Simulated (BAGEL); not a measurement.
# triplet C4H5NS: levels of theory compared

Aim: a comparison of 4 runs (UHF/STO-3G, UHF/3-21G, ROHF/6-31G*, ROHF/cc-pVDZ) of triplet C4H5NS. 

The results are computed with BAGEL 1.2.2.

## (1) Starting point

C4H5NS: 11 atoms, total charge 0, spin state triplet. As SMILES of the parent species, `Cc1cncs1`. The shape is that of a PBE0-D4/def2-TZVP optimisation. That shape belongs to the parent species and isn't relaxed for this state.

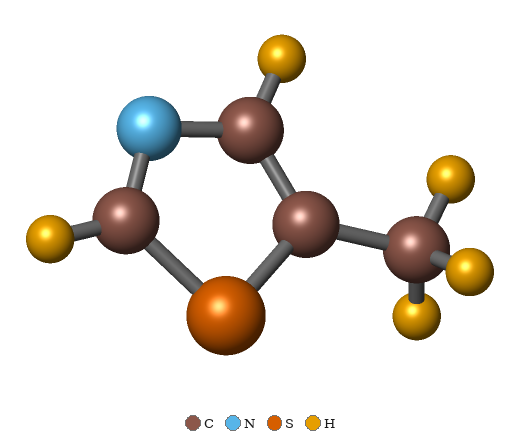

Viewed from a chosen angle; carbon brown, nitrogen blue, sulfur orange, hydrogen amber.

## (2) The energy at UHF/STO-3G (density fitting with cc-pvqz-jkfit) (run 1)

hf.json

```json
{ "bagel" : [

{
  "title" : "molecule",
  "basis" : "sto-3g",
  "df_basis" : "cc-pvqz-jkfit",
  "angstrom" : true,
  "geometry" : [
    { "atom" : "C", "xyz" : [   -0.180970,   -0.409870,    1.714030 ] },
    { "atom" : "C", "xyz" : [   -0.108710,   -0.044550,    0.274300 ] },
    { "atom" : "C", "xyz" : [    0.963060,   -0.105380,   -0.565450 ] },
    { "atom" : "N", "xyz" : [    0.757530,    0.293660,   -1.853350 ] },
    { "atom" : "C", "xyz" : [   -0.470800,    0.664760,   -2.018190 ] },
    { "atom" : "S", "xyz" : [   -1.453230,    0.550650,   -0.613020 ] },
    { "atom" : "H", "xyz" : [    0.795020,   -0.763170,    2.050200 ] },
    { "atom" : "H", "xyz" : [   -0.907720,   -1.205530,    1.895450 ] },
    { "atom" : "H", "xyz" : [   -0.462600,    0.443360,    2.336040 ] },
    { "atom" : "H", "xyz" : [    1.945980,   -0.447250,   -0.265440 ] },
    { "atom" : "H", "xyz" : [   -0.877540,    1.023320,   -2.954560 ] }
  ]
},
{
  "title" : "uhf",
  "charge" : 0,
  "nopen" : 2
},
{
  "title" : "print",
  "file" : "orbitals.molden",
  "orbitals" : true
}

]}
```

Launch:

```
$ BAGEL_NUM_THREADS=1 BAGEL hf.json > hf.out
```

The log of the run:

```text
* using 1 threads per process

  ===============================================================
  ===============================================================

  *** Geometry ***

  { "atom" : "C", "xyz" : [     -0.341984,     -0.774542,      3.239047 ] },
  { "atom" : "C", "xyz" : [     -0.205432,     -0.084187,      0.518352 ] },
  { "atom" : "C", "xyz" : [      1.819920,     -0.199139,     -1.068546 ] },
[... 7 lines of this table left out ...]
  { "atom" : "H", "xyz" : [     -1.658310,      1.933795,     -5.583309 ] },

  Number of auxiliary basis functions:      933

  Since a DF basis is specified, we compute 2- and 3-index integrals:
    o Being stored without compression. Storage requirement is 0.011 GB

  Number of basis functions:       39
  Number of electrons      :       52

    * METHOD: MOLECULE                             0.99

  *** Open-shell HF ***

  === Nuclear Repulsion ===
   277.2357405481

      * DIIS with orbital gradients will be used.

  === UHF iteration (sto-3g) ===
      0       -599.16435345          0.02716658           0.18
      1       -599.24708779          0.01863869           0.18
      2       -599.27638416          0.01158152           0.18
[... 16 lines of this table left out ...]
     19       -599.32113050          0.00000000           0.17
    * SCF iteration converged.

    * S^2 (UHF) is 2.2886

    * Permanent dipole moment:
           (    0.206168,     0.084032,    -0.519837) a.u.

    * METHOD: UHF                                  3.71

    * METHOD: PRINT                                0.00

  ===============================================================
```

Run time: 5.1 s. Hardware: 1 thread of Arm Neoverse V1, shared host; peak memory 0.11 GiB.

## (3) A single-point energy at UHF/3-21G (density fitting with cc-pvqz-jkfit) (run 2)

input.json

```json
{ "bagel" : [

{
  "title" : "molecule",
  "basis" : "3-21g",
  "df_basis" : "cc-pvqz-jkfit",
  "angstrom" : true,
  "geometry" : [
    { "atom" : "C", "xyz" : [   -0.180970,   -0.409870,    1.714030 ] },
    { "atom" : "C", "xyz" : [   -0.108710,   -0.044550,    0.274300 ] },
    { "atom" : "C", "xyz" : [    0.963060,   -0.105380,   -0.565450 ] },
    { "atom" : "N", "xyz" : [    0.757530,    0.293660,   -1.853350 ] },
    { "atom" : "C", "xyz" : [   -0.470800,    0.664760,   -2.018190 ] },
    { "atom" : "S", "xyz" : [   -1.453230,    0.550650,   -0.613020 ] },
    { "atom" : "H", "xyz" : [    0.795020,   -0.763170,    2.050200 ] },
    { "atom" : "H", "xyz" : [   -0.907720,   -1.205530,    1.895450 ] },
    { "atom" : "H", "xyz" : [   -0.462600,    0.443360,    2.336040 ] },
    { "atom" : "H", "xyz" : [    1.945980,   -0.447250,   -0.265440 ] },
    { "atom" : "H", "xyz" : [   -0.877540,    1.023320,   -2.954560 ] }
  ]
},
{
  "title" : "uhf",
  "nopen" : 2
},
{
  "title" : "print",
  "file" : "orbitals.molden",
  "orbitals" : true
}

]}
```

Launch:

```
$ BAGEL_NUM_THREADS=1 BAGEL input.json > input.out
```

The log of the run:

```text
* using 1 threads per process

  ===============================================================
  ===============================================================

  *** Geometry ***

  { "atom" : "C", "xyz" : [     -0.341984,     -0.774542,      3.239047 ] },
  { "atom" : "C", "xyz" : [     -0.205432,     -0.084187,      0.518352 ] },
  { "atom" : "C", "xyz" : [      1.819920,     -0.199139,     -1.068546 ] },
[... 7 lines of this table left out ...]
  { "atom" : "H", "xyz" : [     -1.658310,      1.933795,     -5.583309 ] },

  Number of auxiliary basis functions:      933

  Since a DF basis is specified, we compute 2- and 3-index integrals:
    o Being stored without compression. Storage requirement is 0.035 GB

  Number of basis functions:       68
  Number of electrons      :       52

    * METHOD: MOLECULE                             1.00

  *** Open-shell HF ***

  === Nuclear Repulsion ===
   277.2357405481

      * DIIS with orbital gradients will be used.

  === UHF iteration (3-21g) ===
      0       -602.90529281          0.03205036           0.34
      1       -603.00215396          0.02164861           0.34
      2       -603.02558942          0.01648386           0.34
[... 20 lines of this table left out ...]
     23       -603.06959213          0.00000001           0.35
    * SCF iteration converged.

    * S^2 (UHF) is 2.2103

    * Permanent dipole moment:
           (   -0.089589,     0.205224,    -0.678649) a.u.

    * METHOD: UHF                                  8.31

    * METHOD: PRINT                                0.01

  ===============================================================
```

Run time: 9.6 s. Hardware: 1 thread of Arm Neoverse V1, shared host; peak memory 0.17 GiB.

Run 3 isn't shown in full; the table further down has it.

## (4) The energy at ROHF/cc-pVDZ (density fitting with cc-pvqz-jkfit) (run 4)

hf.json, as its differences from that of step 2:

```diff
@@ -4,3 +4,3 @@
   "title" : "molecule",
-  "basis" : "sto-3g",
+  "basis" : "cc-pvdz.json",
   "df_basis" : "cc-pvqz-jkfit",
@@ -21,12 +21,4 @@
 },
-{
-  "title" : "uhf",
-  "charge" : 0,
-  "nopen" : 2
-},
-{
-  "title" : "print",
-  "file" : "orbitals.molden",
-  "orbitals" : true
-}
+{ "title" : "rohf", "nopen" : 2 },
+{ "title" : "print", "file" : "orbitals.molden", "orbitals" : true }
```

The basis set cc-pVDZ is read from a file made from the Basis Set Exchange's data (not shown).

Launch:

```
$ BAGEL_NUM_THREADS=1 BAGEL hf.json > hf.out
```

The log of the run:

```text
* using 1 threads per process

  ===============================================================
  ===============================================================

  *** Geometry ***

  { "atom" : "C", "xyz" : [     -0.341984,     -0.774542,      3.239047 ] },
  { "atom" : "C", "xyz" : [     -0.205432,     -0.084187,      0.518352 ] },
  { "atom" : "C", "xyz" : [      1.819920,     -0.199139,     -1.068546 ] },
[... 7 lines of this table left out ...]
  { "atom" : "H", "xyz" : [     -1.658310,      1.933795,     -5.583309 ] },

  Number of auxiliary basis functions:      933

  Since a DF basis is specified, we compute 2- and 3-index integrals:
    o Being stored without compression. Storage requirement is 0.095 GB

  Number of basis functions:      113
  Number of electrons      :       52

    * METHOD: MOLECULE                             1.22

  *** Open-shell HF ***

  === Nuclear Repulsion ===
   277.2357405481

      * DIIS with orbital gradients will be used.

  === ROHF iteration (cc-pvdz.json) ===
      0       -605.98285940          0.02499031           0.61
      1       -606.13807573          0.01761301           0.60
      2       -606.17957957          0.01193172           0.59
[... 20 lines of this table left out ...]
     23       -606.23076277          0.00000001           0.58
    * SCF iteration converged.

    * S^2 (ROHF) is 2.0000

    * Permanent dipole moment:
           (   -0.141457,     0.282673,    -0.916906) a.u.

    * METHOD: ROHF                                14.90

    * METHOD: PRINT                                0.03

  ===============================================================
```

Run time: 17 s. Hardware: 1 thread of Arm Neoverse V1, shared host; peak memory 0.29 GiB.

## (5) All runs side by side

```tsv
run	level	energy (Eh)	dipole moment (D)	⟨S²⟩	wall time
1	UHF/STO-3G (density fitting with cc-pvqz-jkfit)	-599.321130	1.44	2.289	5.1 s
2	UHF/3-21G (density fitting with cc-pvqz-jkfit)	-603.069592	1.82	2.210	9.6 s
3	ROHF/6-31G* (density fitting with cc-pvqz-jkfit, spherical functions)	-606.195202	2.50	2.000	14 s
4	ROHF/cc-pVDZ (density fitting with cc-pvqz-jkfit)	-606.230763	2.47	2.000	17 s
```

## (6) What came out

| quantity | value |
| --- | --- |
| run 4: total energy | -606.23076 Eh |
| run 4: dipole moment | 2.47 D |
| run 4: ⟨S²⟩ | 2.000 |

**Reading.** The dipole moment (its size) runs from 1.44 D (UHF/STO-3G) to 2.50 D (ROHF/6-31G*). The two ends differ in method and basis. In run 1 the basis is minimal, so the values are rough. Spin contamination of the reference: run 1 ⟨S²⟩ = 2.29, run 2 ⟨S²⟩ = 2.21. All runs together took 45 s, the longest 17 s.
